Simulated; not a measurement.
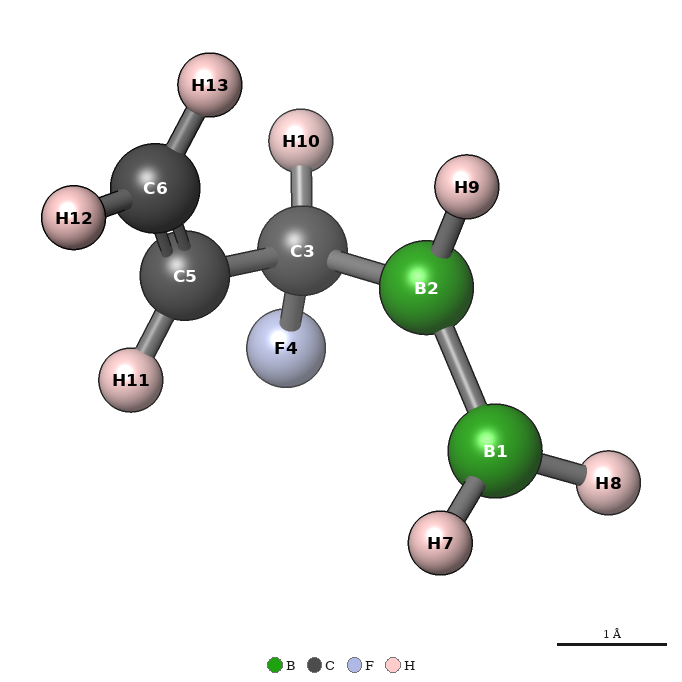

Orthographic view. Distant atoms are faded towards the background colour. The geometry was computed by an optimisation with PBE0-D4/def2-TZVP. No frequency run is at hand to confirm it as a minimum.

Give the geometry as a Z-matrix, atoms in numerical order, with these reference atoms: 2 to 1; 3 to 2, 1; 4 to 3, 2, 1; 5 to 3, 4, 2; 6 to 5, 3, 4; 7 to 1, 2, 3; 8 to 1, 7, 2; 9 to 2, 3, 4; 10 to 3, 4, 5; 11 to 5, 6, 3; 12 to 6, 5, 11; 13 to 6, 12, 5.

```
B  
B    1   1.645
C    2   1.568   1   124.3
F    3   1.391   2   115.6   1   -22.0
C    3   1.500   4   109.6   2  -103.3
C    5   1.331   3   125.3   4  -169.5
H    1   1.198   2   124.0   3   -81.9
H    1   1.200   7   116.1   2   178.4
H    2   1.200   3   114.8   4   160.1
H    3   1.091   4   107.7   5  -123.3
H    5   1.087   6   120.6   3   173.0
H    6   1.083   5   121.0  11    -2.5
H    6   1.084  12   117.2   5   179.2
```

Time and hardware: the PBE0-D4/def2-TZVP relaxation behind this (13 atoms in its input) took 23 s on 4 threads of AMD EPYC 9R45. The host was shared with other jobs. The program was a development build.
